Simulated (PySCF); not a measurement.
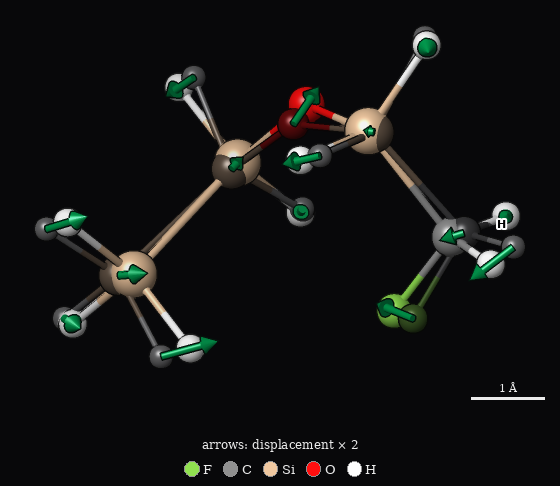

A relaxation of CH$_{9}$FOSi$_{3}$. The starting structure is drawn faded, the final one solid; green arrows show the displacements, magnified 2 times. The two geometries are superimposed by the best rigid fit.

The picture is a ball-and-stick view, seen at a tilt.

The start comes from GFN2-xTB. Its atoms were then displaced at random by about 0.01 Å.

Theory: PBE0-D3(BJ)/def2-SVP geometry optimisation, gas phase in PySCF 2.14.0, density-fitted response routines. 

> What did the optimiser do to the structure, and how much energy did it gain?

The largest move after the best rigid fit is that of an H atom, 0.43 Å. Largest moves by element: H 0.43 Å, F 0.41 Å, O 0.38 Å, Si 0.24 Å, C 0.19 Å. Near-neighbour distances that change, for instance: Si–Si 2.299 → 2.349 Å, O–Si 1.635 → 1.672 Å, H–Si 1.461 → 1.497 Å, C–H 1.074 → 1.105 Å. Bond angles that change, for instance: Si–O–Si 152.6° → 138.1°, O–Si–H 99.4° → 107.3°, Si–Si–H 117.1° → 109.9°. Among other motions, groups turn about O–Si by about 30°, O–Si by about 30°. The energy falls by 30.0 kJ/mol in 15 geometry steps.

Timing: the PBE0-D3(BJ)/def2-SVP geometry optimisation behind this (15 atoms in its input) took 2.2 min on one thread of Arm Neoverse V1, with a peak memory of 0.64 GiB. The host was shared with other jobs, which can slow a run.
